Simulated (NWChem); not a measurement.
## Single-point calculation of CH$_{4}$ClNSSi

- system: CH$_{4}$ClNSSi
- method: BLYP/def2-SVPD, RKS, dispersion D3(BJ) (NWChem 7.3.0)

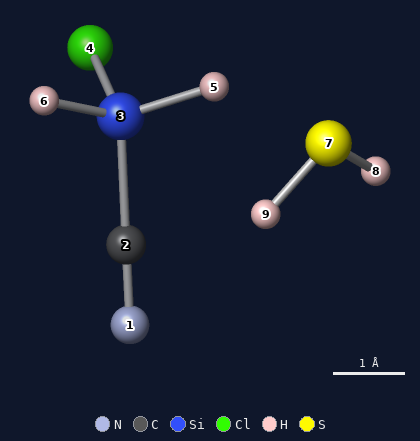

Figure 1. The input geometry (ball-and-stick view, seen at a tilt; atoms are numbered from 1 in the order of the input).

Key numbers

- outcome: converged
- total energy: −1242.734921 hartree
- dispersion energy: −0.016615 hartree
- hardware: 1 thread of Intel Xeon @ 2.50GHz (Skylake/Cascade Lake), 16 GiB of memory available, shared host
- wall time: 83 s
- peak memory: 0.13 GiB

Input
```
start mymol
title "CH4ClNSSi energy"
memory stack 880 mb heap 220 mb global 1100 mb
charge 0
geometry units au noautosym nocenter noautoz
  N      1.34438896    -4.10265211     1.66131493
  C      0.76443201    -2.14829735     0.89975530
  Si    -0.11221194     1.00527761    -0.30135463
  Cl    -3.58628444     0.75413300    -1.92859779
  H      1.78564001     1.74453847    -2.20374191
  H     -0.19592680     2.74703818     1.87258631
  S      7.41437824     2.59661598    -1.90380458
  H      6.99302601     0.60747136    -3.41685160
  H      6.93026821     1.24139889     0.18267982
end
basis spherical bse
  * library def2-SVPD
end
dft
  xc becke88 lyp
  disp vdw 4
  grid fine
  convergence energy 1e-08
  iterations 100
  mulliken
  print low
end
task dft
```

Command:
```bash
nwchem mymol.nw > mymol.out
```

Log
```
Northwest Computational Chemistry Package (NWChem) 7.3.0
             --------------------------------------------------------

           Job information
           ---------------

    nwchem branch   = 7.3.0
    use scalapack   = T
    input           = mymol.nw
    prefix          = mymol.
    data base       = ./mymol.db
    status          = startup
    nproc           =        1

           Memory information
           ------------------

    heap     =     28835838 doubles =      220.0 Mbytes
    stack    =    115343355 doubles =      880.0 Mbytes
    global   =    144179200 doubles =     1100.0 Mbytes (distinct from heap & stack)
    total    =    288358393 doubles =     2200.0 Mbytes
    verify   = yes
    hardfail = no

           Directory information
           ---------------------

  0 permanent = .
  0 scratch   = .

                                NWChem Input Module
                                -------------------

                                 CH4ClNSSi energy
                                 ----------------

                             Geometry "geometry" -> ""
                             -------------------------

 Output coordinates in a.u. (scale by  1.000000000 to convert to a.u.)

  No.       Tag          Charge          X              Y              Z
 ---- ---------------- ---------- -------------- -------------- --------------
    1 N                    7.0000     1.34438896    -4.10265211     1.66131493
    2 C                    6.0000     0.76443201    -2.14829735     0.89975530
    3 Si                  14.0000    -0.11221194     1.00527761    -0.30135463
    4 Cl                  17.0000    -3.58628444     0.75413300    -1.92859779
    5 H                    1.0000     1.78564001     1.74453847    -2.20374191
    6 H                    1.0000    -0.19592680     2.74703818     1.87258631
    7 S                   16.0000     7.41437824     2.59661598    -1.90380458
    8 H                    1.0000     6.99302601     0.60747136    -3.41685160
    9 H                    1.0000     6.93026821     1.24139889     0.18267982

      Atomic Mass
      -----------

      N                 14.003070
      C                 12.000000
      Si                27.976930
      Cl                34.968850
      H                  1.007825
      S                 31.972070

 Effective nuclear repulsion energy (a.u.)     279.8021055166

            Nuclear Dipole moment (a.u.)
            ----------------------------
        X                 Y               Z
 ---------------- ---------------- ----------------
    85.6025714100    33.1721012500   -54.0035916000

            XYZ format geometry
            -------------------
     9
 geometry
 N                     0.71142005    -2.17103016     0.87913006
 C                     0.40452003    -1.13683008     0.47613003
 Si                   -0.05938001     0.53197004    -0.15947001
 Cl                   -1.89778013     0.39907003    -1.02057007
 H                     0.94492007     0.92317007    -1.16617008
 H                    -0.10368001     1.45367011     0.99093007
 S                     3.92352028     1.37407010    -1.00745007
 H                     3.70055027     0.32146002    -1.80812013
 H                     3.66734027     0.65692005     0.09667000

 ==============================================================================
                                internuclear distances
 ------------------------------------------------------------------------------
       center one      |      center two      | atomic units |       a.u.
 ------------------------------------------------------------------------------
    2 C                |   1 N                |     2.17620  |     2.17620
    3 Si               |   2 C                |     3.48657  |     3.48657
    4 Cl               |   3 Si               |     3.84450  |     3.84450
    5 H                |   3 Si               |     2.78701  |     2.78701
    6 H                |   3 Si               |     2.78689  |     2.78689
    8 H                |   7 S                |     2.53447  |     2.53447
    9 H                |   7 S                |     2.53464  |     2.53464
 ------------------------------------------------------------------------------
                         number of included internuclear distances:          7
 ==============================================================================

 ==============================================================================
                                 internuclear angles
 ------------------------------------------------------------------------------
        center 1       |       center 2       |       center 3       |  degrees
 ------------------------------------------------------------------------------
    1 N                |   2 C                |   3 Si               |   179.01
    2 C                |   3 Si               |   4 Cl               |   108.30
    2 C                |   3 Si               |   5 H                |   107.69
    2 C                |   3 Si               |   6 H                |   107.71
    4 Cl               |   3 Si               |   5 H                |   110.11
    4 Cl               |   3 Si               |   6 H                |   110.11
    5 H                |   3 Si               |   6 H                |   112.78
    8 H                |   7 S                |   9 H                |    92.30
 ------------------------------------------------------------------------------
                            number of included internuclear angles:          8
 ==============================================================================

 Summary of "ao basis" -> "" (spherical)
 ------------------------------------------------------------------------------
       Tag                 Description            Shells   Functions and Types
 ---------------- ------------------------------  ------  ---------------------
 *                         def2-SVPD                  on all atoms

                                 NWChem DFT Module
                                 -----------------

                                 CH4ClNSSi energy

                      Basis "ao basis" -> "ao basis" (spherical)
                      -----
  [basis functions not shown]

 Summary of "ao basis" -> "ao basis" (spherical)
 ------------------------------------------------------------------------------
       Tag                 Description            Shells   Functions and Types
 ---------------- ------------------------------  ------  ---------------------
 N                         def2-SVPD                 8       20   4s2p2d
 C                         def2-SVPD                 8       20   4s2p2d
 Si                        def2-SVPD                10       24   5s3p2d
 Cl                        def2-SVPD                11       27   5s4p2d
 H                         def2-SVPD                 4        8   2s2p
 S                         def2-SVPD                11       27   5s4p2d

  Caching 1-el integrals
   Time after variat. SCF:      1.0

     ---------------------------------------------
      Total Density - Mulliken Population Analysis
     ---------------------------------------------

    Atom       Charge   Shell Charges
 -----------   ------   -------------------------------------------------------
    1 N    7     7.54   1.99  1.14  0.61  0.12  2.35  1.29  0.03  0.02
    2 C    6     5.68   1.99  1.05  0.35 -0.09  1.70  0.63  0.04  0.01
    3 Si  14    13.37   2.00  1.99  0.99  0.24 -0.02  5.93  1.00  1.01  0.19  0.05
    4 Cl  17    17.61   2.00  1.99  1.24  0.69  0.03  5.94  2.16  3.31  0.21  0.01  0.02
    5 H    1     0.91   0.70  0.20  0.01  0.00
    6 H    1     0.88   0.70  0.17  0.01  0.00
    7 S   16    16.61   2.00  1.99  1.23  0.55  0.03  5.94  1.80  2.82  0.19  0.03  0.03
    8 H    1     0.70   0.59  0.06  0.03  0.03
    9 H    1     0.69   0.59  0.05  0.03  0.03
   Time prior to 1st pass:      1.0

           Memory utilization after 1st SCF pass:
           Heap Space remaining (MW):        0.00                1978
          Stack Space remaining (MW):      115.34           115342332

   convergence    iter        energy       DeltaE   RMS-Dens  Diis-err    time
 ---------------- ----- ----------------- --------- --------- ---------  ------
 d= 0,ls=0.0,diis     1  -1242.6129752387 -1.52D+03  1.68D-02  1.01D+00     7.8
 d= 0,ls=0.0,diis     2  -1242.0810184921  5.32D-01  1.13D-02  4.89D+00    14.1
 d= 0,ls=0.0,diis     3  -1242.6836733784 -6.03D-01  3.40D-03  4.67D-01    20.4
 d= 0,ls=0.0,diis     4  -1242.7284738591 -4.48D-02  1.66D-03  3.90D-02    26.8
 d= 0,ls=0.0,diis     5  -1242.7342496959 -5.78D-03  4.37D-04  4.83D-03    33.5
  Resetting Diis
 d= 0,ls=0.0,diis     6  -1242.7348854260 -6.36D-04  1.24D-04  2.45D-04    40.1
 d= 0,ls=0.0,diis     7  -1242.7349196101 -3.42D-05  5.75D-05  1.13D-05    47.3
 d= 0,ls=0.0,diis     8  -1242.7349181862  1.42D-06  3.31D-05  2.09D-05    54.3
 d= 0,ls=0.0,diis     9  -1242.7349212943 -3.11D-06  5.17D-06  1.06D-06    61.2
 d= 0,ls=0.0,diis    10  -1242.7349213950 -1.01D-07  2.55D-06  2.95D-07    68.2
 d= 0,ls=0.0,diis    11  -1242.7349214273 -3.23D-08  4.62D-07  5.15D-09    74.9
 d= 0,ls=0.0,diis    12  -1242.7349214281 -7.90D-10  8.70D-08  9.84D-11    81.6

         Total DFT energy =    -1242.734921428093
      One electron energy =    -2269.744705068518
           Coulomb energy =      835.708691702041
    Exchange-Corr. energy =      -88.484398961006
 Nuclear repulsion energy =      279.802105516561

    Dispersion correction =       -0.016614617171

 Numeric. integr. density =       63.999999376890

     Total iterative time =     80.6s

     ---------------------------------------------
      Total Density - Mulliken Population Analysis
     ---------------------------------------------

    Atom       Charge   Shell Charges
 -----------   ------   -------------------------------------------------------
    1 N    7     6.97   1.99  1.13  0.48  0.27  2.24  0.81  0.03  0.00
    2 C    6     6.00   1.98  1.03  0.32 -0.20  2.06  0.77  0.03  0.01
    3 Si  14    14.08   2.00  1.98  1.18  0.26 -0.01  5.92  1.30  1.09  0.28  0.10
    4 Cl  17    17.43   2.00  1.98  1.31  0.62  0.06  5.93  2.19  3.06  0.23  0.02  0.02
    5 H    1     0.75   0.76  0.00  0.01 -0.01
    6 H    1     0.77   0.76  0.01  0.01 -0.01
    7 S   16    16.25   2.00  1.98  1.32  0.41  0.06  5.92  1.85  2.44  0.19  0.04  0.03
    8 H    1     0.87   0.73  0.04  0.03  0.08
    9 H    1     0.88   0.73  0.04  0.03  0.08

     -------------------------------------------
      Total Density - Lowdin Population Analysis
     -------------------------------------------

    Atom       Charge   Shell Charges
 -----------   ------   -------------------------------------------------------
    1 N    7     6.97   1.97  0.79  0.41  0.22  2.05  1.33  0.05  0.16
    2 C    6     6.30   1.97  0.58  0.27  0.15  1.82  1.00  0.07  0.45
    3 Si  14    13.58   2.00  1.91  0.45  0.20  0.14  5.81  1.21  0.88  0.40  0.57
    4 Cl  17    16.97   2.00  1.95  0.99  0.61  0.15  5.82  2.27  2.66  0.35  0.02  0.15
    5 H    1     1.11   0.60  0.29  0.02  0.20
    6 H    1     1.09   0.61  0.31  0.02  0.15
    7 S   16    15.44   2.00  1.95  0.84  0.43  0.12  5.81  1.87  2.04  0.26  0.05  0.07
    8 H    1     1.27   0.59  0.24  0.07  0.38
    9 H    1     1.27   0.59  0.24  0.07  0.39

 Task  times  cpu:       81.6s     wall:       81.6s
 Total times  cpu:       81.6s     wall:       81.6s
```

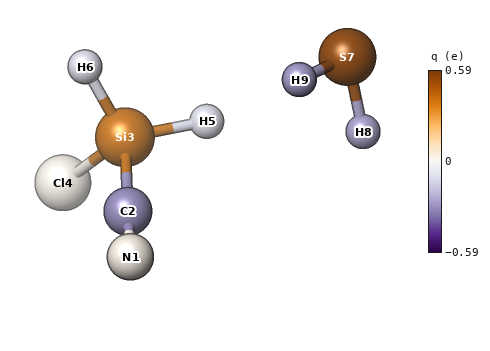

Figure 2. Löwdin charges, as the colour of each atom (ball-and-stick view, seen at a tilt; atoms are numbered from 1 in the order of the input). By element: N +0.03, C −0.30, Si +0.42, Cl +0.03, H −0.27 to −0.09 and S +0.56 e.
